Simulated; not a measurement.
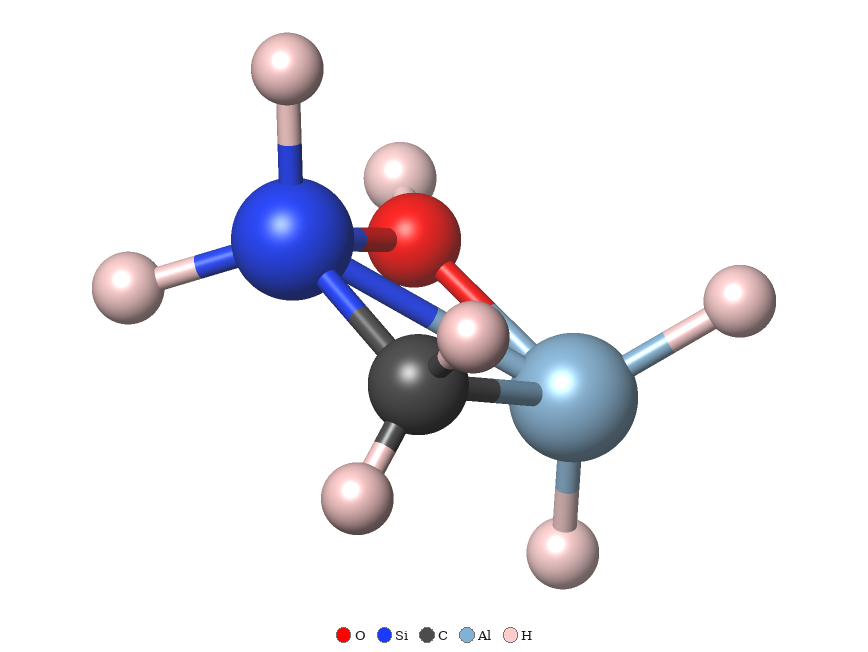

The picture shows the input geometry.

The calculation was set up as follows.

```yaml
crystal:
  periodic: [false, false, false]
  atoms:
    - {symbol: O, position_ang: [-0.656112, 0.619271, -0.968968]}
    - {symbol: Si, position_ang: [-0.295197, 1.038150, 0.668529]}
    - {symbol: C, position_ang: [0.598023, -0.514643, 0.990265]}
    - {symbol: Al, position_ang: [0.270943, -1.140902, -0.910304]}
    - {symbol: H, position_ang: [-1.127439, 1.143791, -1.617575]}
    - {symbol: H, position_ang: [-1.597581, 1.276957, 1.342137]}
    - {symbol: H, position_ang: [0.468425, 2.311693, 0.622144]}
    - {symbol: H, position_ang: [0.129110, -1.146093, 1.745998]}
    - {symbol: H, position_ang: [1.653030, -0.376808, 1.230329]}
    - {symbol: H, position_ang: [1.481602, -1.028861, -1.940555]}
    - {symbol: H, position_ang: [-0.859603, -2.239654, -1.141599]}
basis:
  gaussian: {orbitals: def2-SVP}
hamiltonian: {xc: {name: revPBE}, dispersion: d3bjatm}
md: {timestep: 0.5 fs, n_steps: 20, ensemble: nve, temperature: 1000, initial_velocities: maxwell_boltzmann, seed: 700}
```

It was started with:

```sh
dft run in.yaml --threads 2 --pin off --events-out ev --progress --plain --max-ram 4352MiB
```

What the program printed (its end):

```
mean field -17662.28202617 eV, -649.0768925369 hartree, gradient 2.0e-5 eV, S^2 0.000000; 1 other end points of the search recorded, 0 dependent functions left out
the calculation of the forces begins
reference -17662.28207875 eV, -649.0768944693 hartree; 24, 24 occupied and 75, 75 virtual orbitals, 1096 factors
md step    20: t =    10.00 fs  T =   543.3 K  F+E_penalty+E_count = -17662.84038258 eV  E_kin = 0.632044 eV  conserved = -17662.20833847 eV  (27 SCF iters, 3 dispersion substeps)
Total energy: -17662.84043517 eV, -649.0974136891 hartree
Atom 0 at    -0.655529     0.669862    -1.048483 Å, force     0.243129    -0.736024     0.240033 eV/Å
Atom 1 at    -0.343440     1.029825     0.725649 Å, force     0.872415     0.984999    -1.981354 eV/Å
Atom 2 at     0.671315    -0.539846     0.957444 Å, force    -1.966847     0.642360    -0.166594 eV/Å
Atom 3 at     0.278840    -1.162784    -0.884594 Å, force    -0.989132    -0.050118    -1.450814 eV/Å
Atom 4 at    -0.553914     1.193938    -1.871793 Å, force    -0.109984     0.209763     0.727436 eV/Å
Atom 5 at    -1.620185     1.389402     1.396251 Å, force    -0.280604    -0.424566     0.216298 eV/Å
Atom 6 at     0.280307     2.416408     0.407617 Å, force     0.158582    -0.606592     0.713591 eV/Å
Atom 7 at     0.353898    -1.205084     1.753927 Å, force    -0.282642    -0.407538     0.571066 eV/Å
Atom 8 at     1.699409    -0.345055     1.039061 Å, force     2.221593     0.627366     0.369469 eV/Å
Atom 9 at     1.378994    -1.199697    -2.169391 Å, force    -0.404957    -0.014645     0.800715 eV/Å
Atom 10 at    -1.140766    -1.993900    -0.941305 Å, force     0.538446    -0.225004    -0.039845 eV/Å
Dipole moment:     0.069590     0.520498     0.249940 e Å
```

The run converged.

Run time: the calculation behind this (11 atoms in its input) needed 24 s on 2 threads of Intel Xeon Platinum 8488C. The host was shared, and the program was a development build.
